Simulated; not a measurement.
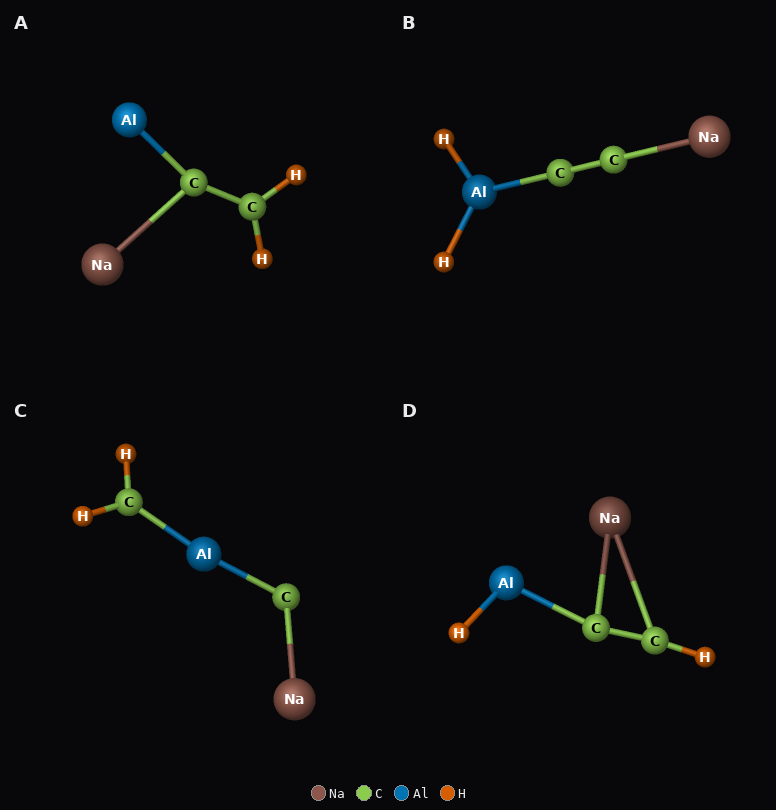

4 stationary structures of one formula. Geometries: PBE0-D4/def2-TZVP. Electronic energies: RHF-CCSD(T) (frozen core)/def2-TZVPP, without zero-point energy. No frequency run is at hand to confirm each as a minimum.

Which is lowest in energy, and by how much?

B is lowest; D lies 25.5 kJ/mol above it (Cs), A lies 33.6 kJ/mol above it (Cs), C lies 396.4 kJ/mol above it (Cs).

Timing: 4 timed runs behind this (CCSD(T)/def2-TZVPP; inputs of 6 atoms) took 31 to 87 s of wall time each, on 2 threads of Arm Neoverse V1. The hosts were shared, and the program was a development build.
